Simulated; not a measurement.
**FeOs: a trial structure relaxed**

Aim: relax FeOs from this start, nickel arsenide type (P6_3/mmc, No. 194), and see where it ends.

Computed with an electronic-structure code (DFT PBE, scalar-relativistic, plane waves, PAW, unless a step's input says otherwise).

## 1. The structure to begin with

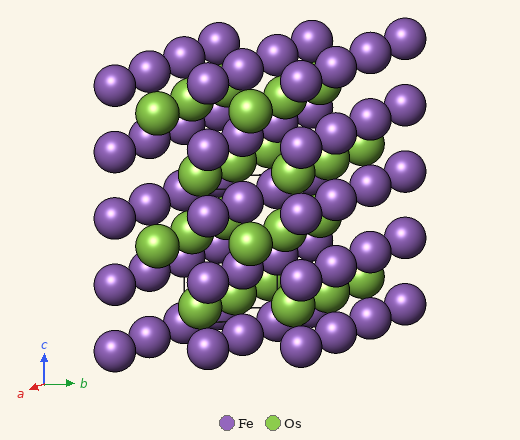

Start, viewed slightly off an axis; iron purple, osmium green. 3×2×2 cells are drawn. Atoms on the faces are drawn again on the opposite ones.

As a file:

```
Fe Os
1.0
     3.30398    0.00000    0.00000
    -1.65199    2.86133    0.00000
     0.00000    0.00000    4.71997
Fe Os
2 2
Direct
  0.00000 0.00000 0.00000
  0.00000 0.00000 0.50000
  0.33333 0.66667 0.25000
  0.66667 0.33333 0.75000
```

## 2. Probe: one point at the start

input.yaml

```yaml
crystal:
  lattice:
    - [3.3039753114, 0.0, 0.0]
    - [-1.6519876557, 2.8613265532, 0.0]
    - [0.0, 0.0, 4.7199651265]
  atoms:
    - { symbol: Fe, position: [0.0, 0.0, 0.0], spin: 4.0 }
    - { symbol: Fe, position: [0.0, 0.0, 0.5], spin: 4.0 }
    - { symbol: Os, position: [0.3333333333, 0.6666666667, 0.25] }
    - { symbol: Os, position: [0.6666666667, 0.3333333333, 0.75] }
basis:
  ecutwfc: 420
kpoints:
  mp_grid: { grid: [6, 6, 4] }
hamiltonian:
  xc: pbe
scf:
  occupations: { method: gaussian, width: 0.1 }
  lower_state_search: "off"
output:
  forces: true
  stress: true
  eigenvalues: true
  populations: true
magnetization:
  spin_polarized: true
```

Command:

```bash
dft run input.yaml --threads 1 --pin off --max-ram 2560MiB --backend cpu --events-out ev --progress --plain --runs-dir out
```

Output (excerpt; [...] marks lines left out):

```text
Warning: RAYON_NUM_THREADS=1 ignored (pool sized by the plan → 1); use --threads N
[...]
Pseudopotentials: kind: paw
Pseudopotential: Fe, paw, valence charge 16, recommended cutoff 420 eV (normal), Fe.paw
Pseudopotential: Os, paw, valence charge 16, recommended cutoff 420 eV (normal), Os.paw
Functional definition: PBE
[...]
Crystal: 4 atoms, lattice volume = 44.621 Å³
Basis set: ecut = 420 eV, 915 PW (Γ), exchange–correlation on 48×48×64 points (8 copies of the dense FFT grid, shifted against one another)
Bands: 44, of which v1, the nominal top of the filled ones, is band 32 counted from 1 (31 counted from 0)
Symmetry: 24 space group operations
Space group: P63/mmc (ITA 194), of the structure as read, at distance tolerance 3.5e-5 Å
Magnetic group: BNS 194.263 (UNI 1493), of the structure as read, at distance tolerance 3.5e-5 Å
k-points: 21 of 144
[...]
WARN: the starting moments were not kept: the SCF closed with an absolute magnetisation of 8.2e-6 μB, where they sum to 8 μB in size (2 sites). That is at most 0.1 of that sum. Measured as dr2_m measures the in/out step, that magnetisation stands 2.5e-11 eV from none, at or under the [...]
Free energy (F): -31723.343836 eV
[...]
E sigma→0 (E₀):  -31723.331330 eV
Entropy (-TS):   -0.025012 eV (-6.253 meV/atom)
Fermi energy:    26.529087 eV
[...]
--- Forces (eV/Å), atoms counted from 1 ---
  atom   1  Fe     0.00000000     0.00000000     0.00000000
  atom   2  Fe     0.00000000     0.00000000    -0.00000000
  atom   3  Os    -0.00000000    -0.00000000     0.00000000
  atom   4  Os     0.00000000     0.00000000    -0.00000000
[...]
--- Stress (GPa, compression-positive) ---
      107.629400       0.000000      -0.000000
       -0.000000     107.629400      -0.000000
       -0.000000      -0.000000      84.217588
  P = ⅓ Tr σ = 99.8255 GPa (998.255 kbar)
--- Band table (eV; the first three rows and the last of 42) ---
[...]
--- Löwdin populations: 4 sites ---
  site symbol       q [e]    m [muB]
     0     Fe     15.9998    -0.0000
     1     Fe     15.9998    -0.0000
     2     Os     15.7381    -0.0000
     3     Os     15.7381    -0.0000
  spilling = 0.008188 (of n_electrons = 64.000000)
```

Run time: 4.8 s. Hardware: 1 thread of Intel Xeon 6975P-C (Granite Rapids), shared host; peak memory 0.39 GiB.

By site:

```
atom  Löwdin electrons
 Fe1             16.00
 Fe2             16.00
 Os3             15.74
 Os4             15.74
```

The Löwdin counts miss 0.52 of the 64 electrons, which the atomic orbitals do not span, so they are no charges.

Read-out: pressure 99.8 GPa, largest force 0.00 eV/Å, gap on this mesh none (metal). With stress or forces this large, a rough relaxation on a coarse mesh goes ahead of the careful one.

[end of part 1 of 3]
